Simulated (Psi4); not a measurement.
**AlNH₃Cl: excited-state calculation**

- system: AlNH₃Cl
- method: TDA (BHLYP)/6-311G*, UKS (Psi4 1.11)

The geometry comes from this level: PBE0-D4/def2-TZVP.

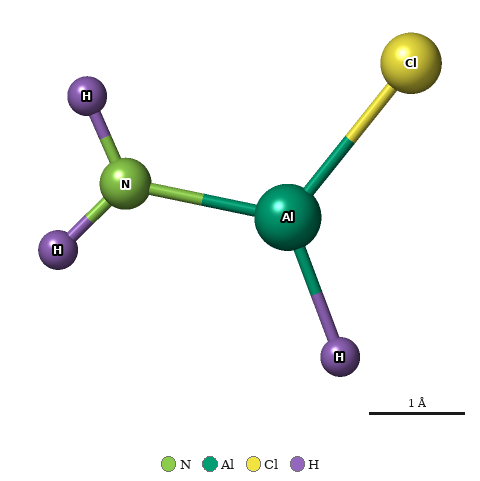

Fig. 1: The structure (ball-and-stick view, seen on its broad side). Sticks mark near contacts. Bond lengths as drawn: Al–Cl 2.10 Å, Al–H 1.57 Å, Al–N 1.76 Å and H–N 1.01 Å.

### Input (calc.dat)
```python
memory 1.6 GB

molecule {
  0 1
  N     -0.631100     0.250900    -0.718800
  Al     0.477600    -0.073800     0.603600
  Cl     1.413500    -1.951500     0.645600
  H     -1.134300     1.115000    -0.838800
  H     -0.852600    -0.395100    -1.458900
  H      0.769000     0.990400     1.721000
  symmetry c1
  no_reorient
  no_com
}

set basis 6-311G*
set reference uks
set scf_type cd
set save_jk true
set level_shift 0.3
set guess core
set maxiter 80

from psi4.driver.procrouting.response.scf_response import tdscf_excitations
e, wfn = energy("bhhlyp", return_wfn=True)
states = tdscf_excitations(wfn, states=4, tda=True)
print_variables()
```

Launch command:
```bash
psi4 -n 1 calc.dat calc.out
```

### Log
```
Psi4 1.11 release

   => Loading Basis Set <=

    Name: 6-311G*
    Role: ORBITAL
    Keyword: BASIS

         ---------------------------------------------------------
                                   SCF
                              UKS Reference
                        1 Threads,   1525 MiB Core
         ---------------------------------------------------------

  ==> Geometry <==

    Molecular point group: c1
    Full point group: C1

    Geometry (in Angstrom), charge = 0, multiplicity = 1:

       Center              X                  Y                   Z               Mass
    ------------   -----------------  -----------------  -----------------  -----------------
         N           -0.631100000000     0.250900000000    -0.718800000000    14.003074004430
         AL           0.477600000000    -0.073800000000     0.603600000000    26.981538530000
         CL           1.413500000000    -1.951500000000     0.645600000000    34.968852682000
         H           -1.134300000000     1.115000000000    -0.838800000000     1.007825032230
         H           -0.852600000000    -0.395100000000    -1.458900000000     1.007825032230
         H            0.769000000000     0.990400000000     1.721000000000     1.007825032230

  Running in c1 symmetry.

  Rotational constants: A =      0.76478  B =      0.07135  C =      0.06526 [cm^-1]
  Rotational constants: A =  22927.39367  B =   2139.04774  C =   1956.53388 [MHz]
  Nuclear repulsion =  128.961912815538909

  Charge       = 0
  Multiplicity = 1
  Electrons    = 40
  Nalpha       = 20
  Nbeta        = 20

  ==> Algorithm <==

  SCF Algorithm Type is CD.
  DIIS enabled.
  MOM disabled.
  Fractional occupation disabled.
  Guess Type is CORE.
  Energy threshold   = 1.00e-06
  Density threshold  = 1.00e-06
  Integral threshold = 1.00e-12

  ==> Primary Basis <==

  Basis Set: 6-311G*
    Blend: 6-311G*
    Number of shells: 41
    Number of basis functions: 79
    Number of Cartesian functions: 82
    Spherical Harmonics?: true
    Max angular momentum: 2

  ==> DFT Potential <==

   => LibXC <=

    Version 7.1.2

   => Composite Functional: BHANDHLYP <=

    BHandHLYP Hyb-GGA Exchange-Correlation Functional

    Defined through Gaussian implementation.

    Deriv               =              1
    GGA                 =           TRUE
    Meta                =          FALSE

    Exchange Hybrid     =           TRUE
    MP2 Hybrid          =          FALSE

   => Exchange Functionals <=

    0.5000         Becke 88

   => Exact (HF) Exchange <=

    0.5000               HF

   => Correlation Functionals <=

    1.0000   Lee, Yang & Parr

   => LibXC Density Thresholds  <==

    XC_HYB_GGA_XC_BHANDHLYP:  1.00E-15

   => Molecular Quadrature <=

    Radial Scheme          =       TREUTLER
    Pruning Scheme         =           NONE
    Nuclear Scheme         =       TREUTLER

    Blocking Scheme        =         OCTREE
    BS radius alpha        =              1
    Pruning alpha          =              1
    Radial Points          =             75
    Spherical Points       =            302
    Total Points           =         130949
    Total Blocks           =           1038
    Max Points             =            256
    Max Functions          =             76
    Weights Tolerance      =       1.00E-15

  ==> Integral Setup <==

  ==> CDJK: Cholesky-decomposed J/K Matrices <==

    J tasked:                     Yes
    K tasked:                     Yes
    wK tasked:                     No
    Integrals threads:              1
    Memory [MiB]:                 930
    Algorithm:                   Core
    Integral Cache:              NONE
    Schwarz Cutoff:             1E-12
    Cholesky tolerance:      1.00E-04
    No. Cholesky vectors:         349

  Cached 100.0% of DFT collocation blocks in 0.209 [GiB].

  Minimum eigenvalue in the overlap matrix is 1.9152021740E-02.
  Reciprocal condition number of the overlap matrix is 3.5738165449E-03.
    Using symmetric orthogonalization.

  ==> Pre-Iterations <==

  SCF Guess: Core (One-Electron) Hamiltonian.

   -------------------------------------------------------
    Irrep   Nso     Nmo     Nalpha   Nbeta   Ndocc  Nsocc
   -------------------------------------------------------
     A         79      79      20      20      20       0
   -------------------------------------------------------
    Total      79      79      20      20      20       0
   -------------------------------------------------------

  ==> Iterations <==

                        Total Energy        Delta E     RMS |[F,P]|

   @UKS iter   1:  -653.26028691055512   -6.53260e+02   2.83313e-01 ADIIS/SHIFT
   @UKS iter   2:  -613.74505595605740    3.95152e+01   1.42205e-01 ADIIS/SHIFT
   @UKS iter   3:  -746.37740445202269   -1.32632e+02   4.56954e-02 ADIIS/DIIS/SHIFT
   @UKS iter   4:  -734.28676091706848    1.20906e+01   7.42244e-02 ADIIS/DIIS/SHIFT
   @UKS iter   5:  -755.80215458440580   -2.15154e+01   2.60964e-02 ADIIS/DIIS/SHIFT
   @UKS iter   6:  -759.04645216753909   -3.24430e+00   7.21576e-03 ADIIS/DIIS
   @UKS iter   7:  -759.26239325079734   -2.15941e-01   2.89074e-03 ADIIS/DIIS
   @UKS iter   8:  -759.28343488129008   -2.10416e-02   4.63024e-04 ADIIS/DIIS
   @UKS iter   9:  -759.28422348147956   -7.88600e-04   1.13154e-04 ADIIS/DIIS
   @UKS iter  10:  -759.28426966181473   -4.61803e-05   2.28958e-05 DIIS
   @UKS iter  11:  -759.28427232802187   -2.66621e-06   8.82386e-06 DIIS
   @UKS iter  12:  -759.28427261111665   -2.83095e-07   2.05541e-06 DIIS
   @UKS iter  13:  -759.28427262790649   -1.67898e-08   2.81902e-07 DIIS
  Energy and wave function converged.

  ==> Post-Iterations <==

   Electrons on quadrature grid:
      Nalpha   =   20.0000001952 ; deviation = 1.952e-07
      Nbeta    =   20.0000001952 ; deviation = 1.952e-07
      Ntotal   =   40.0000003903 ; deviation = 3.903e-07

   @Spin Contamination Metric:   2.842170943E-14
   @S^2 Expected:                0.000000000E+00
   @S^2 Observed:                2.842170943E-14
   @S   Expected:                0.000000000E+00
   @S   Observed:                0.000000000E+00

    Orbital Energies [Eh]
    ---------------------

    Alpha Occupied:

       1A   -102.790408     2A    -56.982970     3A    -14.771533
       4A     -9.867526     5A     -7.517719     6A     -7.514903
       7A     -7.514468     8A     -4.442620     9A     -2.909276
      10A     -2.906604    11A     -2.904333    12A     -0.954890
      13A     -0.916014    14A     -0.562828    15A     -0.525323
      16A     -0.446276    17A     -0.403412    18A     -0.390765
      19A     -0.373251    20A     -0.332640

    Alpha Virtual:

      21A      0.009409    22A      0.032926    23A      0.048265
      24A      0.086283    25A      0.123079    26A      0.125307
      27A      0.148296    28A      0.177624    29A      0.208196
      30A      0.247327    31A      0.292668    32A      0.364985
      33A      0.379288    34A      0.423175    35A      0.467127
      36A      0.502884    37A      0.551998    38A      0.561110
      39A      0.618176    40A      0.704621    41A      0.714309
      42A      0.722932    43A      0.726116    44A      0.750262
      45A      0.819340    46A      0.869854    47A      0.893042
      48A      0.953889    49A      0.977449    50A      0.989338
      51A      1.060770    52A      1.100301    53A      1.184197
      54A      1.356210    55A      2.018213    56A      2.032749
      57A      2.032849    58A      2.180198    59A      2.264967
      60A      2.287088    61A      2.417552    62A      2.557564
      63A      2.587103    64A      2.665190    65A      2.989929
      66A      3.847374    67A      4.124396    68A      4.275938
      69A      4.398454    70A      8.144075    71A      8.248166
      72A      8.417841    73A      9.811719    74A     25.771423
      75A     25.849166    76A     26.197675    77A     35.801030
      78A    121.100590    79A    216.821866

    Beta Occupied:

       1A   -102.790408     2A    -56.982970     3A    -14.771533
       4A     -9.867526     5A     -7.517719     6A     -7.514903
       7A     -7.514468     8A     -4.442620     9A     -2.909276
      10A     -2.906604    11A     -2.904333    12A     -0.954890
      13A     -0.916014    14A     -0.562828    15A     -0.525323
      16A     -0.446276    17A     -0.403412    18A     -0.390765
      19A     -0.373251    20A     -0.332640

    Beta Virtual:

      21A      0.009409    22A      0.032926    23A      0.048265
      24A      0.086283    25A      0.123079    26A      0.125307
      27A      0.148296    28A      0.177624    29A      0.208196
      30A      0.247327    31A      0.292668    32A      0.364985
      33A      0.379288    34A      0.423175    35A      0.467127
      36A      0.502884    37A      0.551998    38A      0.561110
      39A      0.618176    40A      0.704621    41A      0.714309
      42A      0.722932    43A      0.726116    44A      0.750262
      45A      0.819340    46A      0.869854    47A      0.893042
      48A      0.953889    49A      0.977449    50A      0.989338
      51A      1.060770    52A      1.100301    53A      1.184197
      54A      1.356210    55A      2.018213    56A      2.032749
      57A      2.032849    58A      2.180198    59A      2.264967
      60A      2.287088    61A      2.417552    62A      2.557564
      63A      2.587103    64A      2.665190    65A      2.989929
      66A      3.847374    67A      4.124396    68A      4.275938
      69A      4.398454    70A      8.144075    71A      8.248166
      72A      8.417841    73A      9.811719    74A     25.771423
      75A     25.849166    76A     26.197675    77A     35.801030
      78A    121.100590    79A    216.821866

    Final Occupation by Irrep:
              A
    DOCC [    20 ]
    SOCC [     0 ]
    NA   [    20 ]
    NB   [    20 ]

  @UKS Final Energy:  -759.28427262790649

   => Energetics <=

    Nuclear Repulsion Energy =            128.9619128155389092
    One-Electron Energy =               -1306.1930400200119493
    Two-Electron Energy =                 446.2350184850292294
    DFT Exchange-Correlation Energy =     -28.2881639084627352
    Empirical Dispersion Energy =           0.0000000000000000
    VV10 Nonlocal Energy =                  0.0000000000000000
    Total Energy =                       -759.2842726279064891

  UHF NO Occupations:
  HONO-2 :   18  A 2.0000000
  HONO-1 :   19  A 2.0000000
  HONO-0 :   20  A 2.0000000
  LUNO+0 :   21  A 0.0000000
  LUNO+1 :   22  A 0.0000000
  LUNO+2 :   23  A 0.0000000
  LUNO+3 :   24  A 0.0000000

Computation Completed

Properties will be evaluated at   0.000000,   0.000000,   0.000000 [a0]

Properties computed using the SCF density matrix

 Multipole Moments:

 ------------------------------------------------------------------------------------
     Multipole            Electronic (a.u.)      Nuclear  (a.u.)        Total (a.u.)
 ------------------------------------------------------------------------------------

 L = 1.  Multiply by 2.5417464519 to convert [e a0] to [Debye]
 Dipole X            :        -47.1397700           46.4923649           -0.6474051
 Dipole Y            :         58.6647825          -57.9546877            0.7100948
 Dipole Z            :        -25.3935466           24.9702741           -0.4232725
 Magnitude           :                                                    1.0500131

 ------------------------------------------------------------------------------------

	total time  =          4 seconds =       0.07 minutes

******************************************************************************************
**********                               WARNING                                **********
**********       The names of excited state variables changed between 1.5       **********
**********     and 1.6. For a quick solution, remove the symmetry specifier     **********
**********   from the variable name. For full details, see 'Notes on Psivars'   **********
**********                        in the documentation.                         **********
******************************************************************************************

         ---------------------------------------------------------
                         TDSCF excitation energies
         ---------------------------------------------------------

  ==> Options <==

     Residual threshold  : 1.0000e-04
     Initial guess       : denominators
     Reference           : UHF
     Solver type         : TDA (Davidson)

  ==> Requested Excitations <==

      4 singlet states with A symmetry

  ==> Seeking the lowest 4 singlet states with A symmetry

                         Generalized Davidson Solver

  ==> Options <==

    Max number of iterations        = 60
    Eigenvector tolerance           = 1.0000e-04
    Max number of expansion vectors = 800

  => Iterations <=
                           Max[D[value]]     Max[|R|]   # vectors
  DavidsonSolver iter   1:   2.73153e-01  6.36800e-02     16
  DavidsonSolver iter   2:   1.06280e-02  1.47400e-02     20
  DavidsonSolver iter   3:   3.67961e-04  4.56514e-03     24
  DavidsonSolver iter   4:   4.17266e-05  1.84789e-03     28
  DavidsonSolver iter   5:   4.39355e-06  5.04444e-04     32
  DavidsonSolver iter   6:   1.83669e-07  1.59341e-04     36
  DavidsonSolver iter   7:   2.34914e-08  8.16822e-05     37      Converged

******************************************************************************************
**********                               WARNING                                **********
**********  Length-gauge rotatory strengths are **NOT** gauge-origin invariant  **********
******************************************************************************************

                                    Excitation Energy         Total Energy        Oscillator Strength             Rotatory Strength
     #   Sym: GS->ES (Trans)        au              eV              au          au (length)    au (velocity)    au (length)    au (velocity)
    ---- -------------------- --------------- --------------- --------------- --------------- --------------- --------------- ---------------
     1        A->A (1 A)       0.20939         5.69787        -759.07488       0.0000          0.0000          0.0000         -0.0000
     2        A->A (1 A)       0.22715         6.18100        -759.05713       0.0000          0.0000          0.0000         -0.0000
     3        A->A (1 A)       0.25019         6.80802        -759.03408       0.0565          0.0873         -0.0000          0.0000
     4        A->A (1 A)       0.26374         7.17665        -759.02054       0.0000          0.0000         -0.0000         -0.0000

Contributing excitations
Only contributions with abs(coeff) > 1.00e-01 will be printed:

Excited State    1 (1 A):   0.20939 au   217.60 nm f = 0.0000
Alpha orbitals:
  Sums of squares: Xssq =  5.000000e-01
     20a (a) ->  21a (a)    0.690059 (47.618%)
     20a (a) ->  25a (a)    0.116586 ( 1.359%)
Beta orbitals:
  Sums of squares: Xssq =  5.000000e-01
     20a (b) ->  21a (b)   -0.690059 (47.618%)
     20a (b) ->  25a (b)   -0.116586 ( 1.359%)

Excited State    2 (1 A):   0.22715 au   200.59 nm f = 0.0000
Alpha orbitals:
  Sums of squares: Xssq =  5.000000e-01
     20a (a) ->  22a (a)    0.654222 (42.801%)
     20a (a) ->  23a (a)    0.202786 ( 4.112%)
Beta orbitals:
  Sums of squares: Xssq =  5.000000e-01
     20a (b) ->  22a (b)   -0.654222 (42.801%)
     20a (b) ->  23a (b)   -0.202786 ( 4.112%)

Excited State    3 (1 A):   0.25019 au   182.11 nm f = 0.0565
Alpha orbitals:
  Sums of squares: Xssq =  5.000000e-01
     20a (a) ->  22a (a)   -0.668757 (44.724%)
     20a (a) ->  23a (a)   -0.170789 ( 2.917%)
Beta orbitals:
  Sums of squares: Xssq =  5.000000e-01
     20a (b) ->  22a (b)   -0.668757 (44.724%)
     20a (b) ->  23a (b)   -0.170789 ( 2.917%)

Excited State    4 (1 A):   0.26374 au   172.76 nm f = 0.0000
Alpha orbitals:
  Sums of squares: Xssq =  5.000000e-01
     17a (a) ->  21a (a)   -0.284364 ( 8.086%)
     19a (a) ->  21a (a)   -0.622991 (38.812%)
     19a (a) ->  25a (a)   -0.120412 ( 1.450%)
Beta orbitals:
  Sums of squares: Xssq =  5.000000e-01
     17a (b) ->  21a (b)    0.284364 ( 8.086%)
     19a (b) ->  21a (b)    0.622991 (38.812%)
     19a (b) ->  25a (b)    0.120412 ( 1.450%)

******************************************************************************************
**********                               WARNING                                **********
**********       The names of excited state variables changed between 1.5       **********
**********     and 1.6. For a quick solution, remove the symmetry specifier     **********
**********   from the variable name. For full details, see 'Notes on Psivars'   **********
**********                        in the documentation.                         **********
******************************************************************************************

  Variable Map:
  ----------------------------------------------------------------------------
  "CURRENT ENERGY"              =>    -759.284272627906
  "CURRENT REFERENCE ENERGY"    =>    -759.284272627906
  "DD SOLVATION ENERGY"         =>       0.000000000000
  "DFT FUNCTIONAL TOTAL ENERGY" =>    -759.284272627906
  "DFT TOTAL ENERGY"            =>    -759.284272627906
  "DFT VV10 ENERGY"             =>       0.000000000000
  "DFT XC ENERGY"               =>     -28.288163908463
  "GRID ELECTRONS ALPHA"        =>      20.000000195158
  "GRID ELECTRONS BETA"         =>      20.000000195158
  "GRID ELECTRONS TOTAL"        =>      40.000000390315
  "NUCLEAR REPULSION ENERGY"    =>     128.961912815539
  "ONE-ELECTRON ENERGY"         =>   -1306.193040020012
  "PCM POLARIZATION ENERGY"     =>       0.000000000000
  "PE ENERGY"                   =>       0.000000000000
  "SCF ITERATION ENERGY"        =>    -759.284272627906
  "SCF ITERATIONS"              =>      13.000000000000
  "SCF TOTAL ENERGY"            =>    -759.284272627906
  "TWO-ELECTRON ENERGY"         =>     446.235018485029
  "XC GRID RADIAL POINTS"       =>      75.000000000000
  "XC GRID SPHERICAL POINTS"    =>     302.000000000000
  "XC GRID TOTAL POINTS"        =>  130949.000000000000

  Array Variable Map:
  ----------------------------------------------------------------------------
  "CURRENT DIPOLE"              =>      -0.647405094662 ... -0.423272486884 1 by 3
  "SCF DIPOLE"                  =>      -0.647405094662 ... -0.423272486884 1 by 3
  "SCF TOTAL ENERGIES"          =>    -653.260286910555 ... -759.284272627906 1 by 13

    Psi4 run time: 0:00:12.90
```

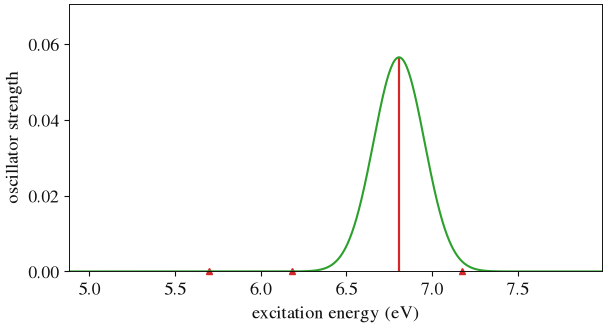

Fig. 2: Computed excitations as sticks (degenerate states added up, dark ones marked on the axis), with a Gaussian envelope of 0.35 eV full width at half maximum, scaled to the tallest. Of the 4 states the lowest lies at 5.70 eV (f = 0.000); the strongest line is at 6.81 eV, or 182 nm (f = 0.057).

### Key numbers

- outcome: converged
- total energy: −759.284273 hartree
- basis functions: 79
- HOMO: −9.05 eV
- LUMO: 0.26 eV
- dipole moment: 2.67 D
- lowest excitation: 5.70 eV
- hardware: 1 thread of Intel Xeon (Granite Rapids), 192 GiB of memory available, shared host
- wall time: 14 s
- peak memory: 0.44 GiB

### Notes

Settings noted for this run: level_shift set to 0.3; guess set to core.
